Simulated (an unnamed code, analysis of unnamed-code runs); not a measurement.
# Li2O (Fm-3m): the host for defect calculations

Aim: the runs on the perfect crystal Li2O (Fm-3m) that a defect calculation needs first.

Main program and level: unnamed code; plane-wave PAW DFT, PBE; relaxation of the defect-free supercell from its symmetric sites, in the first sound run; inputs show where later runs differ.

## (1) The starting structure

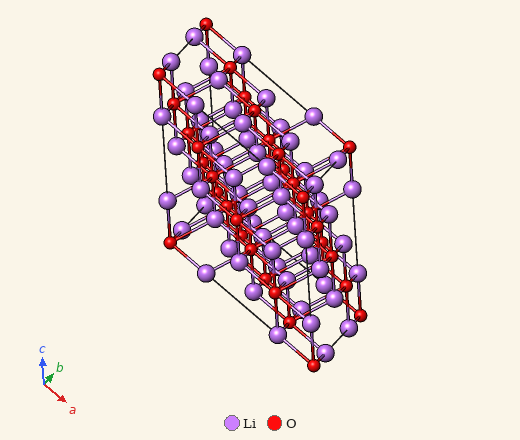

Start, viewed slightly off an axis; lithium purple, oxygen red. Some periodic images of atoms are drawn too.

The cell holds 48 atoms: 32 Li and 16 O. Cell: a = 8.012 Å, b = 8.012 Å, c = 8.012 Å, α = 109.5°, β = 109.5°, γ = 109.5°.

## (2) Defect free supercell relaxed from its symmetric sites

This cell, the one that will hold the defects, is built from the relaxed host. Symmetry fixes every atom, so this run gives the energy of the symmetric cell at the supercell's k-points, the reference for the test of stability.

Contents of pristine.symmetric/input.yaml:

```yaml
crystal:
  lattice:
    - [-4.6257343404, 4.6257343404, 4.6257343404]
    - [4.6257343404, -4.6257343404, 4.6257343404]
    - [4.6257343404, 4.6257343404, -4.6257343404]
  atoms:
    - { symbol: Li, position: [0.0, 0.0, 0.25] }
    - { symbol: Li, position: [0.0, 0.25, 0.0] }
    - { symbol: Li, position: [0.0, 0.5, 0.75] }
    - { symbol: Li, position: [0.0, 0.75, 0.5] }
    - { symbol: Li, position: [0.25, 0.0, 0.0] }
    - { symbol: Li, position: [0.25, 0.25, 0.75] }
    - { symbol: Li, position: [0.25, 0.5, 0.5] }
    - { symbol: Li, position: [0.25, 0.75, 0.25] }
    - { symbol: Li, position: [0.5, 0.0, 0.75] }
    - { symbol: Li, position: [0.5, 0.25, 0.5] }
    - { symbol: Li, position: [0.5, 0.5, 0.25] }
    - { symbol: Li, position: [0.5, 0.75, 0.0] }
    - { symbol: Li, position: [0.75, 0.0, 0.5] }
    - { symbol: Li, position: [0.75, 0.25, 0.25] }
    - { symbol: Li, position: [0.75, 0.5, 0.0] }
    - { symbol: Li, position: [0.75, 0.75, 0.75] }
    - { symbol: Li, position: [0.0, 0.0, 0.75] }
    - { symbol: Li, position: [0.0, 0.25, 0.5] }
    - { symbol: Li, position: [0.0, 0.5, 0.25] }
    - { symbol: Li, position: [0.0, 0.75, 0.0] }
    - { symbol: Li, position: [0.25, 0.0, 0.5] }
    - { symbol: Li, position: [0.25, 0.25, 0.25] }
    - { symbol: Li, position: [0.25, 0.5, 0.0] }
    - { symbol: Li, position: [0.25, 0.75, 0.75] }
    - { symbol: Li, position: [0.5, 0.0, 0.25] }
    - { symbol: Li, position: [0.5, 0.25, 0.0] }
    - { symbol: Li, position: [0.5, 0.5, 0.75] }
    - { symbol: Li, position: [0.5, 0.75, 0.5] }
    - { symbol: Li, position: [0.75, 0.0, 0.0] }
    - { symbol: Li, position: [0.75, 0.25, 0.75] }
    - { symbol: Li, position: [0.75, 0.5, 0.5] }
    - { symbol: Li, position: [0.75, 0.75, 0.25] }
    - { symbol: O, position: [0.0, 0.0, 0.0] }
    - { symbol: O, position: [0.0, 0.25, 0.75] }
    - { symbol: O, position: [0.0, 0.5, 0.5] }
    - { symbol: O, position: [0.0, 0.75, 0.25] }
    - { symbol: O, position: [0.25, 0.0, 0.75] }
    - { symbol: O, position: [0.25, 0.25, 0.5] }
    - { symbol: O, position: [0.25, 0.5, 0.25] }
    - { symbol: O, position: [0.25, 0.75, 0.0] }
    - { symbol: O, position: [0.5, 0.0, 0.5] }
    - { symbol: O, position: [0.5, 0.25, 0.25] }
    - { symbol: O, position: [0.5, 0.5, 0.0] }
    - { symbol: O, position: [0.5, 0.75, 0.75] }
    - { symbol: O, position: [0.75, 0.0, 0.25] }
    - { symbol: O, position: [0.75, 0.25, 0.0] }
    - { symbol: O, position: [0.75, 0.5, 0.75] }
    - { symbol: O, position: [0.75, 0.75, 0.5] }
basis:
  ecutwfc: 420
  xc_grid: 2
hamiltonian:
  xc: pbe
kpoints:
  mp_grid: { grid: [1, 1, 1] }
scf:
  occupations: { method: fermi_dirac, width: 0.01 }
  max_iter: 80
output:
  forces: true
relax:
  f_tol: 0.01
  max_steps: 60
  escape_saddle: false
checkpoint:
  write: "../pristine.symmetric.run"
  compress: false
  write_wavefunctions: false
  write_every: 100000
```

Launch:

```sh
> dft run input.yaml --threads 4 --pin off --max-ram 7536MiB --backend cpu --events-out ev --progress --plain --runs-dir out
```

Numbers of over 12 decimals in the logs are rounded to 6 here.

Log:

```text
[... repeated set-up lines and file paths are left out, and long positions are rounded to six places ...]
Engine: dft, x86_64-unknown-linux-gnu
Pseudopotentials: kind: paw
Pseudopotential: Li, paw, valence charge 3, recommended cutoff 420 eV (normal), Li.paw
Pseudopotential: O, paw, valence charge 6, recommended cutoff 420 eV (normal), O.paw
Functional definition: PBE
  parameter kappa = 0.804
  parameter beta = 0.066725
  exchange = pbe_x(kappa = kappa, mu = beta*pi^2/3)
  correlation = pbe_c(beta = beta)
Crystal: 48 atoms, lattice volume = 395.915 Å³
Basis set: ecut = 420 eV, 7803 PW (Γ), exchange–correlation on 108×108×108 points (8 copies of the dense FFT grid, shifted against one another)
Bands: 144, of which v1, the nominal top of the filled ones, is band 96 counted from 1 (95 counted from 0)
Symmetry: 768 space group operations
Space group: Fm-3m (ITA 225), of the structure as read, at distance tolerance 7.3e-5 Å
k-points: 1
Non-local potential: Li, projectors of the file, l = 0: 3, l = 1: 2, l = 2: 1
Non-local potential: O, projectors of the file, l = 0: 2, l = 1: 2, l = 2: 1
PAW form: soft (Blöchl's): semilocal exchange-correlation on the pseudo side does not see the compensation charge
PAW one-centre angular grid: Li, 110 points (default); XC on 64 Gauss nodes
PAW one-centre angular grid: O, 110 points (default); XC on 64 Gauss nodes
Initial density: superposition of atomic densities (neutral atoms: chi_scale 0, normalization atom), corrected by the library's trained network
Initial wavefunctions: pseudopotential atomic-orbital guess
Functional: x = pbe(κ = 0.804, μ = 0.219515), c = pbe(β = 0.066725)
SCF iter   1: F=—  HF=-15677.312859 eV  |F-HF|=—  |Δ(HF+E_count)|=         —  Δρ=1.39e-3  dr2=8.51e-3  ethr=1.77e-3  ⟨swp⟩=5.0  Hψ=559  notcnv=0  defer=8
preconditioner: auto → Resta (q_TF=auto, 2.418 Å⁻¹)  ε∞=2.9  [insulator: Δε(μ)=4.980 eV  Ē_g=15.315 eV  σ=0.010 eV  W_gap=1.00  n_scr=86 (ndim 8)  ℏωp=21.1 eV  f_vac=0.000  D(μ)=0.00/eV (n_scr^D=0)  ε∞_Penn≈2.9]
SCF iter   2: F=—  HF=-15677.306411 eV  |F-HF|=—  |Δ(HF+E_count)|=   6.45e-3  Δρ=6.36e-4  dr2=2.17e-3  ethr=4.43e-6  ⟨swp⟩=2.0  Hψ=234  notcnv=0  defer=44
SCF iter   3: F=—  HF=-15677.306924 eV  |F-HF|=—  |Δ(HF+E_count)|=   5.13e-4  Δρ=1.49e-4  dr2=6.30e-5  ethr=1.13e-6  ⟨swp⟩=2.0  Hψ=167  notcnv=0  defer=44
SCF iter   4: F=—  HF=-15677.307023 eV  |F-HF|=—  |Δ(HF+E_count)|=   9.86e-5  Δρ=6.44e-5  dr2=1.78e-5  ethr=3.28e-8  ⟨swp⟩=2.0  Hψ=163  notcnv=0  defer=44
SCF iter   5: F=—  HF=-15677.307026 eV  |F-HF|=—  |Δ(HF+E_count)|=   3.54e-6  Δρ=1.32e-5  dr2=5.87e-7  ethr=9.27e-9  ⟨swp⟩=2.0  Hψ=164  notcnv=0  defer=44
SCF iter   6: F=-15677.307026 eV  HF=-15677.307026 eV  |F-HF|=7.76e-9  |Δ(HF+E_count)|=   9.59e-9  Δρ=2.02e-6  dr2=1.59e-8  ethr=5.21e-11  ⟨swp⟩=4.0  Hψ=343  notcnv=0
SCF 1 converged in 6 iterations: F = -15677.307026 eV  dr2 = 1.59e-8
  greatest PAW one-centre occupation: 1.000 electrons in one spin orbital (limit 2), on the Li atom at site 31 (counted from 0), in its partial waves of l = 0
relax step   1: F+E_penalty+E_count = -15677.30702606 eV  Δ(F+E_penalty+E_count) = +0.000e0 eV  max|allowed force component| = 3.709e-24 eV/Å  Δτ_max = 0.0000 Å  (6 SCF iters, accepted)
SCF converged after 6 iterations
Free energy (F): -15677.307026 eV
Harris-Foulkes:  -15677.307026 eV  (|F-HF|=7.76e-9)
Internal energy: -15677.307026 eV  (E = F + TS)
E sigma→0 (E₀):  -15677.307026 eV
Fermi energy:    5.423622 eV
--- Per-component energies (eV) ---
  E_band       = -2780.094321
  E_kinetic    = 3563.071577
  E_local      = -9109.941806  (includes V_loc(G=0)·N_el)
  E_nonlocal   = -289.309506
  E_hartree    = 3015.726623
  E_xc         = -1560.938803
  E_vxc        = -1997.588033  (∫ρ·V_xc dr)
  E_paw        = -3203.871833  (= ΣΔE_a)
  E_vpaw       = -977.830149  (= ΣTr[D̂ρ^β])
  E_aug_tail   = 0.041888  (compensation charges beyond the density's cutoff)
  E_ewald      = -8092.085165
  E_smearing   = -0.000000  (= −TS)
  E_closure    = -0.000000  (closes the sum)
  Σ components = -15677.307026   (vs F -15677.307026, Δ=0.00e0)
--- Forces (eV/Å), atoms counted from 1 ---
  atom   1  Li     0.00000000    -0.00000000    -0.00000000
  atom   2  Li     0.00000000     0.00000000     0.00000000
  atom   3  Li     0.00000000    -0.00000000    -0.00000000
  atom   4  Li     0.00000000     0.00000000     0.00000000
  atom   5  Li     0.00000000     0.00000000    -0.00000000
  atom   6  Li     0.00000000    -0.00000000    -0.00000000
  atom   7  Li     0.00000000    -0.00000000    -0.00000000
  atom   8  Li     0.00000000    -0.00000000    -0.00000000
  atom   9  Li     0.00000000     0.00000000     0.00000000
  atom  10  Li     0.00000000     0.00000000    -0.00000000
  atom  11  Li     0.00000000     0.00000000     0.00000000
  atom  12  Li     0.00000000     0.00000000     0.00000000
  atom  13  Li     0.00000000    -0.00000000     0.00000000
  atom  14  Li     0.00000000     0.00000000     0.00000000
  atom  15  Li     0.00000000     0.00000000     0.00000000
  atom  16  Li     0.00000000     0.00000000     0.00000000
  atom  17  Li    -0.00000000     0.00000000    -0.00000000
  atom  18  Li    -0.00000000    -0.00000000    -0.00000000
  atom  19  Li    -0.00000000     0.00000000     0.00000000
  atom  20  Li    -0.00000000    -0.00000000    -0.00000000
  atom  21  Li    -0.00000000     0.00000000     0.00000000
  atom  22  Li    -0.00000000     0.00000000     0.00000000
  atom  23  Li    -0.00000000     0.00000000    -0.00000000
  atom  24  Li    -0.00000000    -0.00000000     0.00000000
  atom  25  Li    -0.00000000    -0.00000000     0.00000000
  atom  26  Li    -0.00000000     0.00000000    -0.00000000
  atom  27  Li    -0.00000000     0.00000000     0.00000000
  atom  28  Li    -0.00000000    -0.00000000    -0.00000000
  atom  29  Li    -0.00000000    -0.00000000     0.00000000
  atom  30  Li    -0.00000000     0.00000000     0.00000000
  atom  31  Li    -0.00000000     0.00000000    -0.00000000
  atom  32  Li    -0.00000000     0.00000000     0.00000000
  atom  33  O     -0.00000000    -0.00000000     0.00000000
  atom  34  O     -0.00000000    -0.00000000     0.00000000
  atom  35  O     -0.00000000    -0.00000000    -0.00000000
  atom  36  O     -0.00000000    -0.00000000     0.00000000
  atom  37  O     -0.00000000    -0.00000000     0.00000000
  atom  38  O     -0.00000000    -0.00000000     0.00000000
  atom  39  O     -0.00000000    -0.00000000     0.00000000
  atom  40  O     -0.00000000    -0.00000000     0.00000000
  atom  41  O     -0.00000000    -0.00000000    -0.00000000
  atom  42  O     -0.00000000     0.00000000    -0.00000000
  atom  43  O     -0.00000000    -0.00000000    -0.00000000
  atom  44  O     -0.00000000     0.00000000    -0.00000000
  atom  45  O     -0.00000000    -0.00000000    -0.00000000
  atom  46  O     -0.00000000    -0.00000000    -0.00000000
  atom  47  O     -0.00000000    -0.00000000    -0.00000000
  atom  48  O     -0.00000000    -0.00000000    -0.00000000
  max |Σ_I F_I| component: 4.08e-23 eV/Å
--- Relaxed structure (1 steps of the walk, 1 accepted, 0 SCFs on fresh bases) ---
  F+E_penalty+E_count = -15677.30702606 eV   max|allowed force component| = 3.709e-24 eV/Å
  atoms:
    - { symbol: Li, position: [0.0, 0.0, 0.25] }
    - { symbol: Li, position: [0.0, 0.25, 0.0] }
    - { symbol: Li, position: [0.0, 0.500000, 0.750000] }
    - { symbol: Li, position: [0.0, 0.750000, 0.500000] }
    - { symbol: Li, position: [0.25, 0.0, 0.0] }
    - { symbol: Li, position: [0.25, 0.25, 0.75] }
    - { symbol: Li, position: [0.250000, 0.5, 0.5] }
    - { symbol: Li, position: [0.250000, 0.75, 0.250000] }
    - { symbol: Li, position: [0.500000, 0.0, 0.750000] }
    - { symbol: Li, position: [0.5, 0.250000, 0.5] }
    - { symbol: Li, position: [0.5, 0.5, 0.25] }
    - { symbol: Li, position: [0.500000, 0.750000, 0.0] }
    - { symbol: Li, position: [0.750000, 0.0, 0.500000] }
    - { symbol: Li, position: [0.75, 0.250000, 0.250000] }
    - { symbol: Li, position: [0.750000, 0.500000, 0.0] }
    - { symbol: Li, position: [0.75, 0.75, 0.75] }
    - { symbol: Li, position: [0.0, 0.0, 0.75] }
    - { symbol: Li, position: [0.0, 0.25, 0.5] }
    - { symbol: Li, position: [0.0, 0.5, 0.25] }
    - { symbol: Li, position: [0.0, 0.75, 0.0] }
    - { symbol: Li, position: [0.25, 0.0, 0.5] }
    - { symbol: Li, position: [0.25, 0.25, 0.25] }
    - { symbol: Li, position: [0.25, 0.5, 0.0] }
    - { symbol: Li, position: [0.250000, 0.750000, 0.750000] }
    - { symbol: Li, position: [0.5, 0.0, 0.25] }
    - { symbol: Li, position: [0.5, 0.25, 0.0] }
    - { symbol: Li, position: [0.5, 0.5, 0.75] }
    - { symbol: Li, position: [0.5, 0.75, 0.5] }
    - { symbol: Li, position: [0.75, 0.0, 0.0] }
    - { symbol: Li, position: [0.750000, 0.250000, 0.750000] }
    - { symbol: Li, position: [0.75, 0.5, 0.5] }
    - { symbol: Li, position: [0.750000, 0.750000, 0.25] }
    - { symbol: O, position: [0.0, 0.0, 0.0] }
    - { symbol: O, position: [0.0, 0.250000, 0.75] }
    - { symbol: O, position: [0.0, 0.5, 0.5] }
    - { symbol: O, position: [0.0, 0.75, 0.250000] }
    - { symbol: O, position: [0.250000, 0.0, 0.75] }
    - { symbol: O, position: [0.25, 0.25, 0.5] }
    - { symbol: O, position: [0.250000, 0.500000, 0.25] }
    - { symbol: O, position: [0.250000, 0.75, 0.0] }
    - { symbol: O, position: [0.5, 0.0, 0.5] }
    - { symbol: O, position: [0.500000, 0.250000, 0.25] }
    - { symbol: O, position: [0.5, 0.5, 0.0] }
    - { symbol: O, position: [0.500000, 0.750000, 0.750000] }
    - { symbol: O, position: [0.75, 0.0, 0.250000] }
    - { symbol: O, position: [0.75, 0.250000, 0.0] }
    - { symbol: O, position: [0.750000, 0.500000, 0.750000] }
    - { symbol: O, position: [0.750000, 0.750000, 0.5] }
```

Wall time 0.55 s (4 threads of AMD EPYC 9R45, shared host); peak memory 0.53 GiB; 1.6 s of CPU time.

The forces vanish from the start, and no atom moves.

[end of part 1 of 2]

[Logs are printed without paths, hosts, clocks, repeated set-up lines and the standing remarks that a program may print on its own settings, such as how far it seeks lower states.]

[Hosts, paths, dates, database ids (printed as entryN), source tags and the programs' standing remarks are cut or masked in the printed files.]

[Runs of the host that timed out are not shown.]

[For some hosts the program warned that the k-mesh of the response run may be too coarse for force constants and the static dielectric constant; such warnings are not always shown.]
